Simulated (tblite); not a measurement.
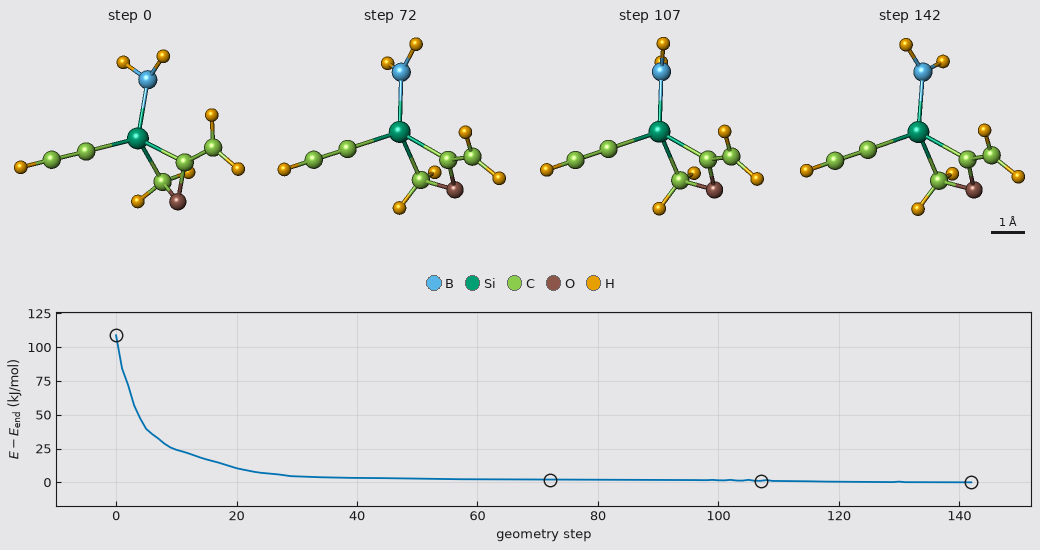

Frames of a relaxation of C₅H₇BOSi, marked on the history of the run. Style: ball-and-stick. Shown face on.

These are results of GFN2-xTB geometry optimisation, gas phase in tblite, not measurements. 

Q: Describe the path.

A: An H atom moves most after the best rigid fit: 1.27 Å. Largest moves by element: H 1.27 Å, O 0.71 Å, B 0.31 Å, C 0.30 Å, Si 0.20 Å. Near-neighbour distances that change, for instance: C–Si 1.827 → 1.923 Å, C–Si 1.865 → 1.948 Å, C–Si 1.803 → 1.860 Å, B–Si 1.895 → 1.942 Å. Bond angles that change, for instance: O–C–C 135.9° → 125.2°, C–Si–C 115.6° → 107.5°, C–O–C 95.0° → 102.2°. Among other motions, torsion angles change about C–O by about 35°, C–O by about 35°, C–Si by about 25°. After 142 geometry steps the energy has fallen by 108.8 kJ/mol. Cost: 0.99 s on 1 thread of Arm Neoverse V1, on a shared host. From step 0 to 72: an H atom moves most (0.83 Å), energy −106.8 kJ/mol. From step 72 to 107: an H atom moves most (0.43 Å), energy −0.97 kJ/mol. From step 107 to 142: an H atom moves most (0.70 Å), energy −1.09 kJ/mol.

```json
{"step": "0", "E − E(0), kJ/mol": "0.00"}
{"step": "1", "E − E(0), kJ/mol": "-24.56"}
{"step": "2", "E − E(0), kJ/mol": "-36.78"}
{"step": "3", "E − E(0), kJ/mol": "-51.82"}
{"step": "4", "E − E(0), kJ/mol": "-61.45"}
{"step": "5", "E − E(0), kJ/mol": "-69.30"}
{"step": "6", "E − E(0), kJ/mol": "-73.15"}
{"step": "7", "E − E(0), kJ/mol": "-76.36"}
{"step": "8", "E − E(0), kJ/mol": "-80.10"}
{"step": "9", "E − E(0), kJ/mol": "-82.94"}
{"step": "10", "E − E(0), kJ/mol": "-84.74"}
{"step": "17", "E − E(0), kJ/mol": "-94.23"}
{"step": "24", "E − E(0), kJ/mol": "-101.77"}
{"step": "31", "E − E(0), kJ/mol": "-104.63"}
{"step": "38", "E − E(0), kJ/mol": "-105.48"}
{"step": "45", "E − E(0), kJ/mol": "-105.80"}
{"step": "52", "E − E(0), kJ/mol": "-106.29"}
{"step": "59", "E − E(0), kJ/mol": "-106.58"}
{"step": "66", "E − E(0), kJ/mol": "-106.65"}
{"step": "73", "E − E(0), kJ/mol": "-106.82"}
{"step": "79", "E − E(0), kJ/mol": "-107.01"}
{"step": "86", "E − E(0), kJ/mol": "-107.07"}
{"step": "93", "E − E(0), kJ/mol": "-107.10"}
{"step": "100", "E − E(0), kJ/mol": "-107.34"}
{"step": "107", "E − E(0), kJ/mol": "-107.75"}
{"step": "114", "E − E(0), kJ/mol": "-108.00"}
{"step": "121", "E − E(0), kJ/mol": "-108.39"}
{"step": "128", "E − E(0), kJ/mol": "-108.63"}
{"step": "135", "E − E(0), kJ/mol": "-108.78"}
{"step": "142", "E − E(0), kJ/mol": "-108.83"}
```
